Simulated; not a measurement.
SiNH6Cl: several calculations on one system

**1. Relaxation**

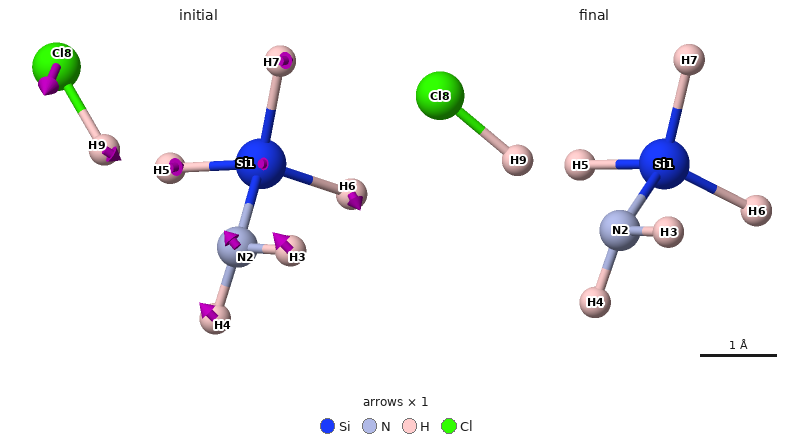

The structure of SiNH$_{6}$Cl before (left) and after (right) a relaxation, at one scale. The purple arrows give the displacements, at their true length.

Style: ball-and-stick. Shown from a free direction.

The run was meant to prepare an end point of a later path (reaction) calculation, from a guessed geometry; whether the relaxed structure still is that end point isn't judged here.

Computed with RKS revPBE-D4/def2-SVP.

Input
```yaml
crystal:
  periodic: [false, false, false]
  atoms:
    - { symbol: Si, position_ang: [-0.072699, 0.141545, 0.183077] }
    - { symbol: "N", position_ang: [-0.041867, 0.089572, 1.982277] }
    - { symbol: H, position_ang: [-0.936556, -0.007716, 2.473427] }
    - { symbol: H, position_ang: [0.516427, 0.812961, 2.446254] }
    - { symbol: H, position_ang: [1.351267, 0.202194, -0.275175] }
    - { symbol: H, position_ang: [-0.792645, 1.357053, -0.363155] }
    - { symbol: H, position_ang: [-0.795747, -1.076706, -0.299845] }
    - { symbol: Cl, position_ang: [1.611214, -2.662592, 0.869112] }
    - { symbol: H, position_ang: [1.117807, -1.826211, 1.797326] }
basis:
  gaussian: { orbitals: def2-SVP }
hamiltonian:
  xc: revpbe
  dispersion: d4
relax:
  f_tol: 0.03
  max_steps: 50
```

Launched with:
```bash
dft run input.yaml --threads 1 --pin off --max-ram 2048MiB --backend cpu --events-out ev --progress --plain --runs-dir out
```

> What changed between the two?

Cl8 moves most after the best rigid fit: 0.69 Å. By element the largest moves are Cl 0.69 Å, H 0.35 Å, N 0.29 Å, Si 0.15 Å. Near-neighbour distances that change, for instance: Cl8–H9 1.343 → 1.357 Å, Si1–N2 1.800 → 1.788 Å, Si1–H6 1.515 → 1.508 Å. Among the angles between lasting bonds that change: Si1–N2–H3 117.8° → 115.6°. Over 7 geometry steps the energy falls by 5.09 kcal/mol. The largest force component goes from 0.67 to 0.017 eV/Å. Cost: 16 s on 1 thread of Arm Neoverse V2, on a shared host, peak memory 0.12 GiB.

Limits of the set-up: the start holds two separate molecules, 2.2 Å apart at their closest, whose relative position is a soft coordinate.

**2. Relaxation**

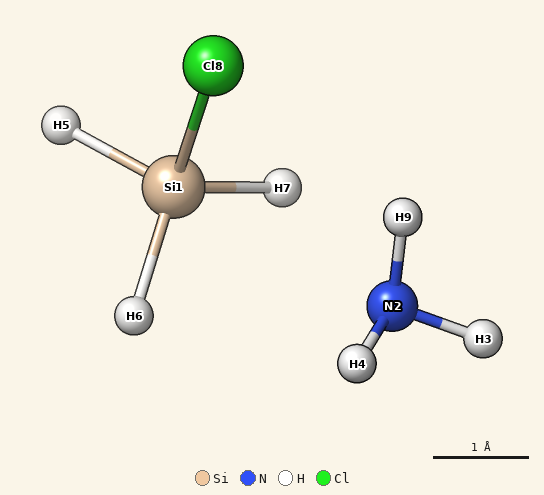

This is the input geometry for a relaxation of SiNH$_{6}$Cl. A ball-and-stick model, seen from a free direction.

The run was meant to prepare an end point of a later path (reaction) calculation, from a guessed geometry; whether the relaxed structure still is that end point isn't judged here.

Computed with RKS revPBE-D4/def2-SVP.

Input
```yaml
crystal:
  periodic: [false, false, false]
  atoms:
    - { symbol: Si, position_ang: [0.444207, -0.272719, -0.463757] }
    - { symbol: "N", position_ang: [-0.285256, -0.216523, 2.464061] }
    - { symbol: H, position_ang: [-1.108541, -0.370087, 3.066131] }
    - { symbol: H, position_ang: [0.268311, 0.514333, 2.936519] }
    - { symbol: H, position_ang: [0.893492, -0.300737, -1.902989] }
    - { symbol: H, position_ang: [0.565382, 1.133284, 0.031715] }
    - { symbol: H, position_ang: [-0.94126, -0.832002, -0.388878] }
    - { symbol: Cl, position_ang: [1.823243, -1.547485, 0.526054] }
    - { symbol: H, position_ang: [0.297621, -1.077966, 2.544444] }
basis:
  gaussian: { orbitals: def2-SVP }
hamiltonian:
  xc: revpbe
  dispersion: d4
relax:
  f_tol: 0.03
  max_steps: 50
output:
  orbitals: {}
```

Command:
```bash
dft run input.yaml --threads 1 --pin off --max-ram 2048MiB --backend cpu --events-out ev --progress --plain --runs-dir out
```

### Predict the outcome.

The largest move after the best rigid fit is that of H3, 0.63 Å. Largest moves by element: H 0.63 Å, Cl 0.34 Å, N 0.19 Å, Si 0.15 Å. Near-neighbour distances that change, for instance: Si1–N2 3.018 → 2.714 Å, N2–H9 1.043 → 1.029 Å, Si1–Cl8 2.123 → 2.110 Å, Si1–H5 1.508 → 1.514 Å. Among the angles between lasting bonds that change: H6–Si1–Cl8 110.9° → 113.4°, H5–Si1–Cl8 103.9° → 101.6°, H5–Si1–H6 108.0° → 105.8°. Over 12 accepted moves (16 points after the start) the energy falls by 0.047 eV. Largest force component: 0.43 eV/Å at the start, 0.012 eV/Å at the end. The line search rejected the trial steps at points 1, 4, 8, 10 of the run, counted from 0. The forces were under the threshold at step 7 (counted from 0), but the run went on from there. The run took 30 s on 1 thread of Arm Neoverse V2, with other jobs on the host, peak memory 0.12 GiB.

Final geometry:

```xyz
9

Si    0.4268   -0.2675   -0.3130
N    -0.1737   -0.2976    2.3335
H    -1.0570    0.1126    2.6674
H     0.5801    0.1707    2.8545
H     0.7770   -0.2608   -1.7858
H     0.3710    1.1723    0.0986
H    -0.8683   -1.0136   -0.2061
Cl    2.0664   -1.3115    0.5076
H    -0.1652   -1.2745    2.6566
```

The end point in the same view:

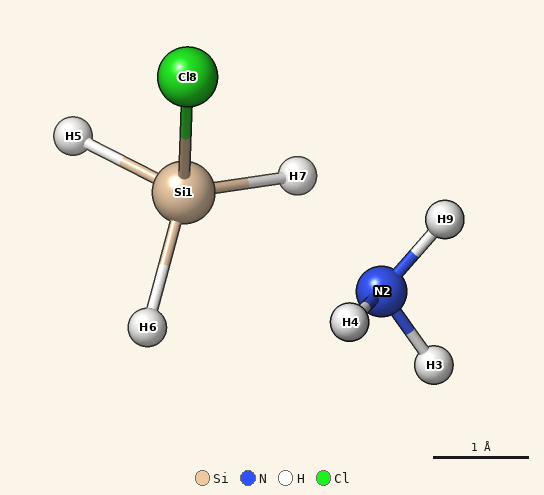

Limits of the set-up: the start holds two separate molecules, 2.6 Å apart at their closest, whose relative position is a soft coordinate.

**3. Path**

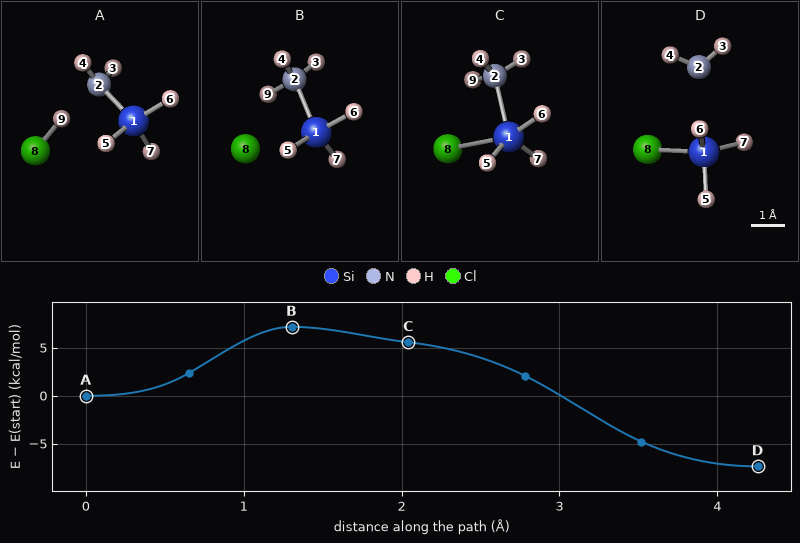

NEB run on SiNH6Cl. Images are numbered from 0 (start) to 6 (end). Frames A to D are images 0, 2, 3, 6. A ball-and-stick model, seen at a tilt.

The calculation used an electronic-structure code, RKS revPBE-D4/def2-SVP. Set-up: 5 movable images; climbing image; force threshold 0.05 eV/Å; iteration limit 60; starting path through a guess of the saddle point.

**Describe the mechanism and the energy profile.**

The highest point, image 2, lies 7.2 kcal/mol above the start and 14.6 kcal/mol above the end; the end is at −7.4 kcal/mol relative to the start. Breaking: Cl8–H9 (1.36 → 1.85 at the top → 3.10 Å), Si1–N2 (1.79 → 1.91 at the top → 2.71 Å). Forming: N2–H9 (1.71 → 1.11 at the top → 1.03 Å), Si1–Cl8 (3.76 → 2.73 at the top → 2.11 Å). The band is converged. At the top, the vibrational analysis gives one imaginary mode (150i cm⁻¹), as a transition state must have.
